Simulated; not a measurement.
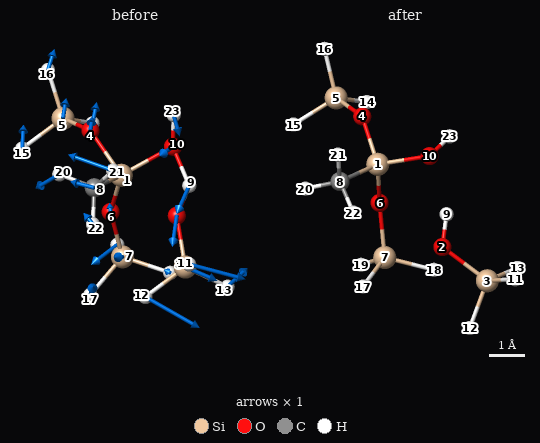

The structure of CH14O4Si4 (started from a transition state, displaced along its imaginary mode) before (left) and after (right) a relaxation, at one scale. The blue arrows give the displacements, at their true length.

Style: ball-and-stick. Shown from a free direction.

All numbers below come from RKS PBE0-D4/def2-TZVP. (force threshold 0.005 eV/Å; at most 200 steps)

What changed between the two?

Answer. The energy falls by 1.229 eV in 49 geometry steps. The largest force component goes from 3.9 to 0.0041 eV/Å. The largest move after the best rigid fit is that of H12, 1.83 Å. By element the largest moves are H 1.83 Å, O 1.11 Å, Si 1.02 Å, C 0.81 Å. Near-neighbour distances that change, for instance: Si1–O2 2.086 → 3.319 Å, Si1–H9 2.049 → 2.749 Å, H9–O10 1.344 → 1.851 Å, Si1–O10 1.723 → 1.655 Å. Bond angles that change, for instance: Si3–O2–H9 146.9° → 118.8°, C8–Si1–O10 121.4° → 107.2°, O4–Si1–O10 94.3° → 107.2°. Among other motions, groups turn about O6–Si7 by about 75°, Si1–O10 by about 75°, Si1–O4 by about 30°.

Cost: the PBE0-D4/def2-TZVP run behind this (23 atoms in its input) took 1.9 min on one NVIDIA H100 GPU, with 4 threads of AMD EPYC 7R13. Command: `dft run in.yaml --threads 4 --pin off --events-out ev --progress --plain --max-ram 66560MiB --backend cuda --devices 0, --max-vram 37GiB`. The host and GPU were shared with other jobs. The program was a development build.
